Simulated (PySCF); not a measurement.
Single-point calculation of SiHClF

The run: single-point calculation of SiHClF, multiplicity 2, SMILES F[SiH]Cl. Method and program: RPA (PBE)/STO-3G, UKS (PySCF 2.14.0).

The geometry comes from this level: GFN2-xTB.

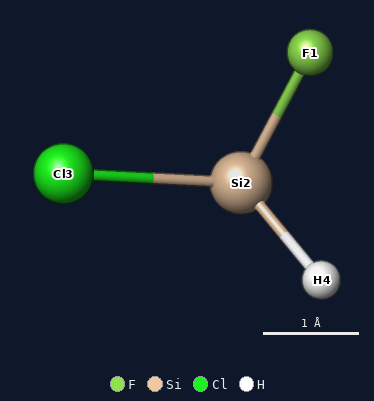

The input geometry (ball-and-stick view, seen on its broad side; atoms are numbered from 1 in the order of the input). Bond lengths as drawn: Cl–Si 2.01 Å, F–Si 1.62 Å and H–Si 1.45 Å.

## The input (input.py)
```python
from pyscf import gto, dft
from pyscf.gw.urpa import URPA

mol = gto.M(
    atom=[
    ('F', (-0.992950, -0.342310, 1.062500)),
    ('Si', (-0.204890, -0.223210, -0.347440)),
    ('Cl', (1.732630, -0.546640, 0.075470)),
    ('H', (-0.534790, 1.112160, -0.790530)),
],
    verbose=3,
    max_memory=1860,
    charge=0,
    spin=1,
    basis='sto-3g',
)

mf = dft.UKS(mol)
mf.xc = 'pbe'
mf.conv_tol = 1e-10
mf.grids.level = 5
mf.kernel()
if not mf.converged:
    mf = mf.newton().run(mf.mo_coeff, mf.mo_occ)

rpa = URPA(mf, frozen=11)
rpa.kernel()
e_exx = mf.to_hf().energy_tot(mf.make_rdm1())
e_tot = e_exx + rpa.e_corr
print('Final energy', e_tot)
```

Hardware: 1 thread of Intel Xeon (Sapphire Rapids), 16 GiB of memory available, shared host.

Command:
```bash
OMP_NUM_THREADS=1 python input.py
```

## Log
```
WARN: HOMO -0.161510901551129 >= LUMO -0.161510901551129

converged SCF energy = -839.856620612621  <S^2> = 0.75052091  2S+1 = 2.0005208
E(URPA) = -838.593966282763  E_corr = -0.140595618308247  E_hf = -838.453370664455
Final energy -838.9274867445305
```

## Results in brief

| quantity | value |
| --- | --- |
| outcome | converged |
| total energy | −838.927487 hartree |
| SCF energy | −839.856621 hartree |
| correlation energy | −0.140596 hartree |
| basis functions | 24 |
| ⟨S²⟩ | 0.751 |
| wall time | 4.2 s |
| peak memory | 0.23 GiB |
